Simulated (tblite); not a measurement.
# C3H10SeSi (SMILES C[Se]C(C)[SiH3]): a chain of runs

Aim: energy and forces (GFN1-xTB), then energy and gradient, then energy and gradient of C3H10SeSi. The setting varied is the starting guess. 

The calculation is run with tblite 0.8.0.

3 further runs of the same task are left out: 3 set aside as unsound or not needed.

**1. Starting point**

The species is C3H10SeSi (15 atoms), meant as a singlet with charge 0. SMILES: `C[Se]C(C)[SiH3]`. The shape comes from a force field and isn't a relaxed structure. This is one conformer, not always the lowest.

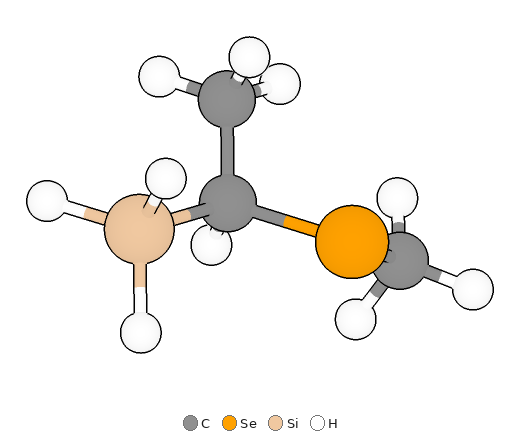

Viewed from a chosen angle; carbon grey, selenium orange, silicon light orange, hydrogen white.

**2. Energy and gradient at GFN1-xTB (run 1)**

Input file input.xyz:

```xyz
15

C     -1.460800     0.710700     1.865300
Se     0.389900     0.471400     1.538700
C      0.111500     0.053000    -0.366500
C     -0.089600    -1.421900    -0.532700
Si     1.711800     0.498800    -1.293300
H     -1.664600     1.046700     2.915400
H     -2.047900    -0.170700     1.639100
H     -1.841900     1.596400     1.202700
H     -0.682400     0.673700    -0.730600
H     -0.291100    -1.671400    -1.582500
H      0.648600    -2.053700    -0.093200
H     -1.086000    -1.683500     0.014300
H      1.932100     1.967200    -1.117200
H      2.811700    -0.263300    -0.728200
H      1.536900     0.195700    -2.701900
```

Input file script.py:

```python
import json
import numpy as np
from tblite.interface import Calculator
from tblite.interface import symbols_to_numbers

symbols = list(map(str, np.loadtxt("input.xyz", skiprows=2, usecols=0, dtype=str, ndmin=1)))
numbers = np.array(symbols_to_numbers(symbols))
positions = np.loadtxt("input.xyz", skiprows=2, usecols=(1, 2, 3), ndmin=2) / 0.5291772

calc = Calculator("GFN1-xTB", numbers, positions, charge=0, uhf=0)
calc.set("guess", 0)  # sad
res = calc.singlepoint()

print(f"total energy: {res.get('energy') * 2625.4996:.8f} kJ/mol")
eps = np.atleast_2d(res.get("orbital-energies")) * 27.211386
occ = np.atleast_2d(res.get("orbital-occupations"))
filled = occ.sum(axis=0) if eps.shape[0] == 1 else occ[0]
homo = np.nonzero(filled > 0.5)[0].max()
print(f"HOMO {eps[0, homo]:.4f} eV")
if homo + 1 < eps.shape[1]:
    print(f"LUMO {eps[0, homo + 1]:.4f} eV, gap {eps[0, homo + 1] - eps[0, homo]:.4f} eV")
mu = res.get("dipole") * 2.541746
print(f"dipole: {np.linalg.norm(mu):.4f} D, components " + " ".join(f"{c:.4f}" for c in mu))
q = res.get("charges")
g = res.get("gradient")
print("atom     charge      dE/dx        dE/dy        dE/dz   (Eh/bohr)")
for i, s in enumerate(symbols):
    print(f"{s:<2}{i + 1:<3} {q[i]:9.4f} {g[i, 0]:12.7f} {g[i, 1]:12.7f} {g[i, 2]:12.7f}")
print(f"gradient norm {np.linalg.norm(g):.6f} Eh/bohr")
out = {k: np.asarray(res.get(k)).tolist() for k in ("energy", "gradient", "charges", "dipole", "orbital-energies", "orbital-occupations")}
out.update(symbols=symbols, positions=(positions * 0.529177210903).tolist())
json.dump(out, open("results.json", "w"))
```

Command:

```
python script.py
```

What it wrote:

```text
------------------------------------------------------------
  cycle        total energy    energy error   density error
------------------------------------------------------------
      1     -16.90634400396  -1.7066988E+01   4.7156778E-01
      2     -16.91535093508  -9.0069311E-03   2.7383875E-01
      3     -16.91356833709   1.7825980E-03   4.0232037E-02
      4     -16.91625650074  -2.6881636E-03   6.1048116E-03
      5     -16.91632280744  -6.6306703E-05   6.8290416E-04
      6     -16.91632468558  -1.8781433E-06   2.7740142E-04
      7     -16.91632475965  -7.4066730E-08   1.1297507E-04
      8     -16.91632477494  -1.5290215E-08   2.8100560E-05
      9     -16.91632477546  -5.1493032E-10   1.6481227E-05
------------------------------------------------------------

 total:                                   0.008 sec
total energy: -44413.80393143 kJ/mol
HOMO -10.3496 eV
LUMO -5.8030 eV, gap 4.5467 eV
dipole: 1.2969 D, components -1.1660 -0.5678 -0.0059
atom     charge      dE/dx        dE/dy        dE/dz   (Eh/bohr)
C 1     -0.0752    0.0371329   -0.0481829    0.0012029
Se2      0.0553   -0.0191139    0.0006963    0.0010598
C 3     -0.1112   -0.0412531   -0.0088370   -0.0008973
C 4     -0.0625    0.0735028    0.0161074   -0.0068455
Si5      0.2228   -0.0008831   -0.0179615   -0.0078250
H 6      0.0261   -0.0073019    0.0101689    0.0171725
H 7      0.0244    0.0009550    0.0003846   -0.0009374
H 8      0.0127   -0.0091904    0.0322020   -0.0211288
H 9      0.0458    0.0183804   -0.0005809    0.0018316
H 10     0.0317   -0.0063311    0.0030737   -0.0015666
H 11     0.0313   -0.0145661    0.0038826   -0.0019078
H 12     0.0127   -0.0280520   -0.0024058    0.0149950
H 13    -0.0777   -0.0009450    0.0129835    0.0030161
H 14    -0.0683   -0.0003217   -0.0016640    0.0016535
H 15    -0.0679   -0.0020127    0.0001332    0.0001769
gradient norm 0.125677 Eh/bohr
```

It took 0.18 s on 1 thread of Arm Neoverse V1, shared host.

**3. Energy and gradient at GFN1-xTB (run 2)**

Input file geom.xyz:

```xyz
15

C     -1.460800     0.710700     1.865300
Se     0.389900     0.471400     1.538700
C      0.111500     0.053000    -0.366500
C     -0.089600    -1.421900    -0.532700
Si     1.711800     0.498800    -1.293300
H     -1.664600     1.046700     2.915400
H     -2.047900    -0.170700     1.639100
H     -1.841900     1.596400     1.202700
H     -0.682400     0.673700    -0.730600
H     -0.291100    -1.671400    -1.582500
H      0.648600    -2.053700    -0.093200
H     -1.086000    -1.683500     0.014300
H      1.932100     1.967200    -1.117200
H      2.811700    -0.263300    -0.728200
H      1.536900     0.195700    -2.701900
```

Input file script.py:

```python
# GFN1-xTB energy and gradient
import json
import numpy as np
from tblite.interface import Calculator
from tblite.interface import symbols_to_numbers

symbols = list(map(str, np.loadtxt("geom.xyz", skiprows=2, usecols=0, dtype=str, ndmin=1)))
numbers = np.array(symbols_to_numbers(symbols))
positions = np.loadtxt("geom.xyz", skiprows=2, usecols=(1, 2, 3), ndmin=2) / 0.52917721

xtb = Calculator("GFN1-xTB", numbers, positions, charge=0, uhf=0)
xtb.set("guess", 1)  # eeq
res = xtb.singlepoint()

print(f"Total energy: {res.get('energy') * 27.211386:.8f} eV")
eps = np.atleast_2d(res.get("orbital-energies")) * 27.211386
occ = np.atleast_2d(res.get("orbital-occupations"))
filled = occ.sum(axis=0) if eps.shape[0] == 1 else occ[0]
homo = np.nonzero(filled > 0.5)[0].max()
print("  MO   occupation   energy/eV")
for i in range(max(0, homo - 4), min(eps.shape[1], homo + 5)):
    print(f"{i + 1:4d} {filled[i]:10.4f} {eps[0, i]:12.4f}")
mu = res.get("dipole") * 2.541746
print(f"Dipole moment: {np.linalg.norm(mu):.4f} D, components " + " ".join(f"{c:.4f}" for c in mu))
q = res.get("charges")
g = res.get("gradient")
print("atom     charge      dE/dx        dE/dy        dE/dz   (Eh/bohr)")
for i, s in enumerate(symbols):
    print(f"{s:<2}{i + 1:<3} {q[i]:9.4f} {g[i, 0]:12.7f} {g[i, 1]:12.7f} {g[i, 2]:12.7f}")
print(f"gradient norm {np.linalg.norm(g):.6f} Eh/bohr")
out = {k: np.asarray(res.get(k)).tolist() for k in ("energy", "gradient", "charges", "dipole", "orbital-energies", "orbital-occupations")}
out.update(symbols=symbols, positions=(positions * 0.529177210903).tolist())
json.dump(out, open("results.json", "w"))
```

Command:

```
python script.py
```

What it wrote:

```text
------------------------------------------------------------
  cycle        total energy    energy error   density error
------------------------------------------------------------
      1     -16.88070755809  -1.7041352E+01   4.6818613E-01
      2     -16.91284209054  -3.2134532E-02   2.7753326E-01
      3     -16.91094193934   1.9001512E-03   6.1680808E-02
      4     -16.91599918666  -5.0572473E-03   1.4326899E-02
      5     -16.91631415574  -3.1496907E-04   2.0952783E-03
      6     -16.91632465382  -1.0498080E-05   2.8475452E-04
      7     -16.91632476755  -1.1373584E-07   1.1484650E-04
      8     -16.91632477539  -7.8382065E-09   3.3200473E-05
      9     -16.91632477620  -8.1333695E-10   4.8572593E-06
------------------------------------------------------------

 total:                                   0.008 sec
Total energy: -460.31664319 eV
  MO   occupation   energy/eV
  12     2.0000     -12.8116
  13     2.0000     -12.7211
  14     2.0000     -12.2152
  15     2.0000     -11.4970
  16     2.0000     -10.3496
  17     0.0000      -5.8030
  18     0.0000      -5.4499
  19     0.0000      -4.9657
  20     0.0000      -4.7132
Dipole moment: 1.2970 D, components -1.1661 -0.5678 -0.0058
atom     charge      dE/dx        dE/dy        dE/dz   (Eh/bohr)
C 1     -0.0752    0.0371328   -0.0481831    0.0012032
Se2      0.0553   -0.0191142    0.0006962    0.0010597
C 3     -0.1112   -0.0412535   -0.0088371   -0.0008969
C 4     -0.0625    0.0735028    0.0161077   -0.0068453
Si5      0.2227   -0.0008815   -0.0179613   -0.0078262
H 6      0.0261   -0.0073019    0.0101689    0.0171725
H 7      0.0244    0.0009550    0.0003846   -0.0009374
H 8      0.0127   -0.0091904    0.0322021   -0.0211289
H 9      0.0458    0.0183806   -0.0005812    0.0018317
H 10     0.0317   -0.0063311    0.0030738   -0.0015665
H 11     0.0313   -0.0145662    0.0038827   -0.0019078
H 12     0.0127   -0.0280521   -0.0024060    0.0149950
H 13    -0.0776   -0.0009452    0.0129832    0.0030161
H 14    -0.0683   -0.0003221   -0.0016638    0.0016535
H 15    -0.0679   -0.0020128    0.0001333    0.0001774
gradient norm 0.125678 Eh/bohr
```

It took 0.18 s on 1 thread of Arm Neoverse V1, shared host.

**4. Energy and gradient at GFN1-xTB (run 3)**

Input file molecule.xyz:

```xyz
15

C     -1.460800     0.710700     1.865300
Se     0.389900     0.471400     1.538700
C      0.111500     0.053000    -0.366500
C     -0.089600    -1.421900    -0.532700
Si     1.711800     0.498800    -1.293300
H     -1.664600     1.046700     2.915400
H     -2.047900    -0.170700     1.639100
H     -1.841900     1.596400     1.202700
H     -0.682400     0.673700    -0.730600
H     -0.291100    -1.671400    -1.582500
H      0.648600    -2.053700    -0.093200
H     -1.086000    -1.683500     0.014300
H      1.932100     1.967200    -1.117200
H      2.811700    -0.263300    -0.728200
H      1.536900     0.195700    -2.701900
```

Input file xtb_job.py:

```python
import json
import numpy as np
from tblite.interface import Calculator
from tblite.interface import symbols_to_numbers

symbols = list(map(str, np.loadtxt("molecule.xyz", skiprows=2, usecols=0, dtype=str, ndmin=1)))
numbers = np.array(symbols_to_numbers(symbols))
positions = np.loadtxt("molecule.xyz", skiprows=2, usecols=(1, 2, 3), ndmin=2) / 0.52917721

calculator = Calculator("GFN1-xTB", numbers, positions, charge=0, uhf=0)
calculator.set("guess", 2)  # eeqbc
sp = calculator.singlepoint()

print(f"total energy: {sp.get('energy'):.8f} Eh")
eps = np.atleast_2d(sp.get("orbital-energies")) * 27.211386
occ = np.atleast_2d(sp.get("orbital-occupations"))
filled = occ.sum(axis=0) if eps.shape[0] == 1 else occ[0]
homo = np.nonzero(filled > 0.5)[0].max()
print("  MO   occupation   energy/eV")
for i in range(max(0, homo - 4), min(eps.shape[1], homo + 5)):
    print(f"{i + 1:4d} {filled[i]:10.4f} {eps[0, i]:12.4f}")
mu = sp.get("dipole") * 2.541746
print(f"|mu|: {np.linalg.norm(mu):.4f} D, components " + " ".join(f"{c:.4f}" for c in mu))
q = sp.get("charges")
g = sp.get("gradient")
print("atom     charge      dE/dx        dE/dy        dE/dz   (Eh/bohr)")
for i, s in enumerate(symbols):
    print(f"{s:<2}{i + 1:<3} {q[i]:9.4f} {g[i, 0]:12.7f} {g[i, 1]:12.7f} {g[i, 2]:12.7f}")
print(f"gradient norm {np.linalg.norm(g):.6f} Eh/bohr")
out = {k: np.asarray(sp.get(k)).tolist() for k in ("energy", "gradient", "charges", "dipole", "orbital-energies", "orbital-occupations")}
out.update(symbols=symbols, positions=(positions * 0.529177210903).tolist())
json.dump(out, open("results.json", "w"))
```

Command:

```
python xtb_job.py
```

What it wrote:

```text
------------------------------------------------------------
  cycle        total energy    energy error   density error
------------------------------------------------------------
      1     -16.91355890079  -1.7074203E+01   4.5401396E-01
      2     -16.91606177923  -2.5028784E-03   2.7579295E-01
      3     -16.91547876338   5.8301585E-04   1.5702343E-02
      4     -16.91629548916  -8.1672578E-04   4.4080229E-03
      5     -16.91632422968  -2.8740514E-05   8.1209341E-04
      6     -16.91632475382  -5.2413824E-07   1.8290560E-04
      7     -16.91632477604  -2.2223233E-08   1.2852880E-05
------------------------------------------------------------

 total:                                   0.007 sec
total energy: -16.91632478 Eh
  MO   occupation   energy/eV
  12     2.0000     -12.8116
  13     2.0000     -12.7211
  14     2.0000     -12.2152
  15     2.0000     -11.4970
  16     2.0000     -10.3496
  17     0.0000      -5.8030
  18     0.0000      -5.4499
  19     0.0000      -4.9657
  20     0.0000      -4.7132
|mu|: 1.2969 D, components -1.1660 -0.5677 -0.0058
atom     charge      dE/dx        dE/dy        dE/dz   (Eh/bohr)
C 1     -0.0752    0.0371324   -0.0481832    0.0012034
Se2      0.0553   -0.0191141    0.0006963    0.0010598
C 3     -0.1112   -0.0412534   -0.0088373   -0.0008971
C 4     -0.0625    0.0735027    0.0161076   -0.0068453
Si5      0.2227   -0.0008814   -0.0179626   -0.0078262
H 6      0.0261   -0.0073019    0.0101689    0.0171724
H 7      0.0244    0.0009551    0.0003848   -0.0009374
H 8      0.0127   -0.0091904    0.0322021   -0.0211288
H 9      0.0458    0.0183804   -0.0005810    0.0018317
H 10     0.0317   -0.0063311    0.0030738   -0.0015664
H 11     0.0313   -0.0145662    0.0038827   -0.0019078
H 12     0.0127   -0.0280520   -0.0024059    0.0149949
H 13    -0.0776   -0.0009451    0.0129837    0.0030161
H 14    -0.0683   -0.0003223   -0.0016635    0.0016533
H 15    -0.0679   -0.0020128    0.0001335    0.0001775
gradient norm 0.125678 Eh/bohr
```

It took 0.18 s on 1 thread of Arm Neoverse V1, shared host.

**5. Outcome**

| quantity | value |
| --- | --- |
| run 1, GFN1-xTB: total energy | -16.91632 Eh |
| run 1, GFN1-xTB: dipole moment | 1.30 D |
| run 1, GFN1-xTB: HOMO energy | -10.35 eV |
| run 1, GFN1-xTB: LUMO energy | -5.80 eV |
| run 1, GFN1-xTB: HOMO–LUMO gap | 4.55 eV |
| run 1, GFN1-xTB: largest force on an atom | 3.885 eV/Å |

In words: Mulliken charges (run 1, GFN1-xTB) run from -0.11 on C3 to +0.22 on Si5. The largest force (run 3, GFN1-xTB) is 3.89 eV/Å: the shape isn't a stationary point for this species at this level. The largest force (run 2, GFN1-xTB) is 3.89 eV/Å: the shape isn't a stationary point for this species at this level. The largest force (run 1, GFN1-xTB) is 3.89 eV/Å: the shape isn't a stationary point for this species at this level.
